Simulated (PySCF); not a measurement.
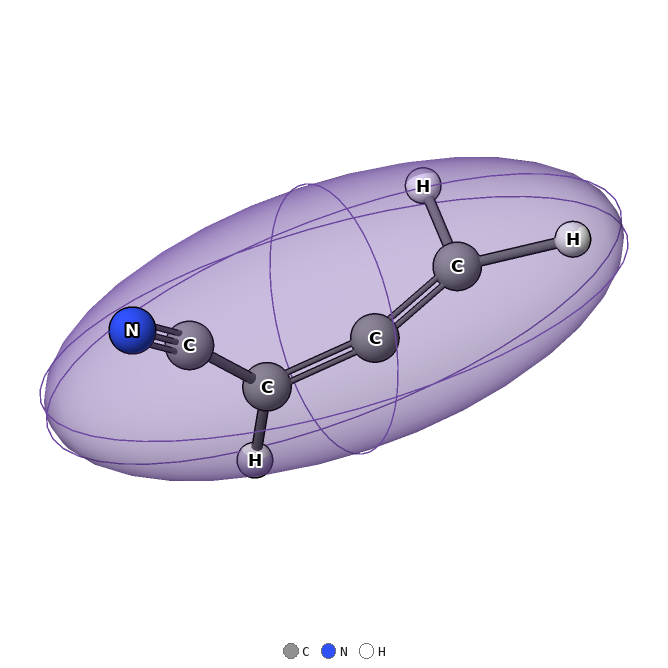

The ellipsoid shows the static dipole polarisability: its half-axes are proportional to the principal values. Geometry: a distorted geometry made from a computed GFN2-xTB structure, not a minimum. Level of theory: ωB97X-D/def2-SVPD (PySCF 2.14.0).

Question. Give the principal values, the mean and the anisotropy.

Answer. Principal values 38.6, 46.1, 102.0 bohr³; mean 62.3 bohr³ (9.23 Å³); anisotropy 60.0 bohr³, so the longest axis is 2.64 times the shortest.

Timing: the TDDFT wB97X-D/def2-SVPD run behind this (8 atoms in its input) took 6.8 s of wall time on one thread (processor not recorded).
